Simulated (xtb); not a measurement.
**BH2SeCl (SMILES ClB[SeH]) at GFN0-xTB**

What is the electronic atomisation energy of BH2SeCl at GFN0-xTB? 

The results are computed with xtb 6.7.1.

8 further runs of the same task are left out: 8 set aside as unsound or not needed.

### Step 1. The system as given

BH2SeCl has 5 atoms, charge 0, and is taken as a singlet. SMILES: `ClB[SeH]`. The coordinates come from a PBE0-D4/def2-TZVP relaxation. This is one conformer, not always the lowest.

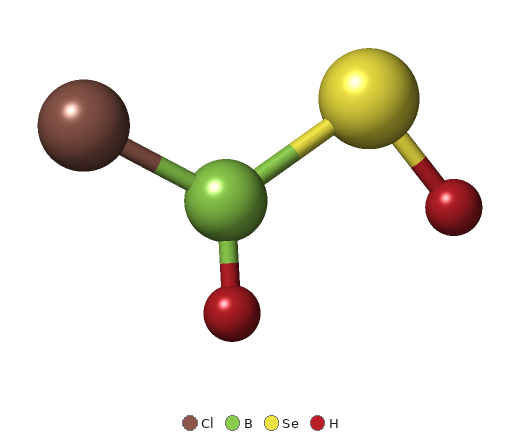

The structure, seen from a chosen angle (chlorine brown, boron green, selenium yellow, hydrogen red).

### Step 2. Energy and forces at GFN0-xTB

struc.xyz

```xyz
5

Cl    -2.13340    -0.29000    -0.27230
B     -0.40680    -0.34450    -0.04240
Se     0.57710     1.29970    -0.01590
H      0.13340    -1.39350     0.09400
H      1.87950     0.65470     0.19520
```

On the command line:

```console
$ xtb struc.xyz --grad --gfn0 | tee struc.out
```

Standard output:

```text
* xtb version 6.7.1
[...]
          :  # basis functions                  28          :
[...]
          :  # electrons                        18          :
[...]
 Zeroth order Hamiltonian       ...        0 min,  0.000 sec ( 14.189%)
[...]
         ::                     SUMMARY                     ::
         :::::::::::::::::::::::::::::::::::::::::::::::::::::
         :: total energy             -10.015270589818 Eh    ::
         :: gradient norm              0.018957952703 Eh/a0 ::
         :: HOMO-LUMO gap              4.739264008970 eV    ::
         ::.................................................::
         :: H0 energy                -10.042843373076 Eh    ::
         :: repulsion energy           0.042609170445 Eh    ::
         :: electrostat energy        -0.014047045870 Eh    ::
         :: -> Gsolv                   0.000000000000 Eh    ::
         ::    -> Gsasa                0.000000000000 Eh    ::
         ::    -> Gshift               0.000000000000 Eh    ::
         :: dispersion energy         -0.000989341318 Eh    ::
         :: short-range corr.          0.000000000000 Eh    ::
         :: add. restraining           0.000000000000 Eh    ::
         :: total charge               0.000000000000 e     ::
         :::::::::::::::::::::::::::::::::::::::::::::::::::::
[...]
         9        2.0000           -0.4142529             -11.2724 (HOMO)
        10                         -0.2400882              -6.5331 (LUMO)
[...]
     #   Z          covCN         q      C6AA      α(0)
     1  17 Cl       0.896    -0.130   101.191    15.377
     2   5 B        2.656     0.023    36.231     9.864
     3  34 Se       1.897    -0.157   232.878    26.663
     4   1 H        0.932     0.118     1.629     1.995
     5   1 H        0.922     0.146     1.422     1.865
[...]
     #   Z sym  total        # sym  WBO       # sym  WBO       # sym  WBO
 ---------------------------------------------------------------------------
     1  17 Cl   0.979 --     2 B    0.923
     2   5 B    2.788 --     3 Se   0.972     1 Cl   0.923     4 H    0.885
     3  34 Se   1.992 --     5 H    0.973     2 B    0.972
     4   1 H    0.900 --     2 B    0.885
     5   1 H    0.985 --     3 Se   0.973
 ---------------------------------------------------------------------------
[...]
          | TOTAL ENERGY              -10.015270589818 Eh   |
          | GRADIENT NORM               0.018957952703 Eh/α |
          | HOMO-LUMO GAP               4.739264008970 eV   |
           -------------------------------------------------
[...]
```

Standard error:

```text
normal termination of xtb
```

Wall time 0.042 s (1 thread of Intel Xeon Platinum 8259CL at 2.50GHz (Skylake/Cascade Lake), shared host).

### Step 3. The B atom: a single-point energy at GFN0-xTB

detailed.inp

```
$chrg 0
$spin 1
$end
```

coord

```
$coord
      0.000000000000      0.000000000000      0.000000000000  b
$end
```

Run the same way, it converges to -1.11287 Eh (log not shown).

### Step 4. The Cl atom: the energy at GFN0-xTB

input.xyz

```xyz
1

Cl     0.000000     0.000000     0.000000
```

Run the same way, it converges to -4.20497 Eh (log not shown).

### Step 5. The H atom: a single-point energy at GFN0-xTB

xtb.inp

```
$chrg 0
$spin 1
$end
```

start.xyz

```xyz
1
H
H      0.00000000     0.00000000     0.00000000
```

Run the same way, it converges to -0.43814 Eh (log not shown).

### Step 6. The Se atom: the energy at GFN0-xTB

struc.xyz

```xyz
1
start
Se     0.00000     0.00000     0.00000
```

Run the same way, it converges to -3.19044 Eh (log not shown).

### Step 7. Summary of results

At GFN0-xTB:

| quantity | value |
| --- | --- |
| molecule: total energy | -10.01527 Eh |
| molecule: dipole moment | 2.28 D |
| molecule: HOMO energy | -11.27 eV |
| molecule: LUMO energy | -6.53 eV |
| molecule: HOMO–LUMO gap | 4.74 eV |
| molecule: dispersion energy | -2.60 kJ/mol |
| molecule: largest force on an atom | 0.547 eV/Å |
| molecule: mean polarisability (D4 model) | 55.8 bohr³ |
| B atom: total energy | -1.11287 Eh |
| B atom: dipole moment | 0.00 D |
| B atom: HOMO energy (partly filled) | -7.18 eV |
| B atom: LUMO energy | -7.18 eV |
| B atom: mean polarisability (D4 model) | 22.1 bohr³ |
| Cl atom: total energy | -4.20497 Eh |
| Cl atom: dipole moment | 0.00 D |
| Cl atom: HOMO energy (partly filled) | -12.37 eV |
| Cl atom: LUMO energy | -1.90 eV |
| Cl atom: mean polarisability (D4 model) | 14.7 bohr³ |
| H atom: total energy | -0.43814 Eh |
| H atom: dipole moment | 0.00 D |
| H atom: HOMO energy (partly filled) | -11.92 eV |
| H atom: mean polarisability (D4 model) | 5.0 bohr³ |
| Se atom: total energy | -3.19044 Eh |
| Se atom: dipole moment | 0.00 D |
| Se atom: HOMO energy (partly filled) | -11.35 eV |
| Se atom: LUMO energy | -0.09 eV |
| electronic atomisation energy | 17.162 eV |

**Reading.** The method runs without spin polarisation, so open shells lack the exchange term that lowers high spin: such energies come out too high. The largest force (molecule) is 0.55 eV/Å: the shape isn't a stationary point for this species at this level. Taking the molecule apart into free atoms costs 17.16 eV (1656 kJ/mol), before zero-point energy and without spin-orbit coupling. Tight-binding and semi-empirical models aren't fitted to free atoms, so this value can be far from the true one.
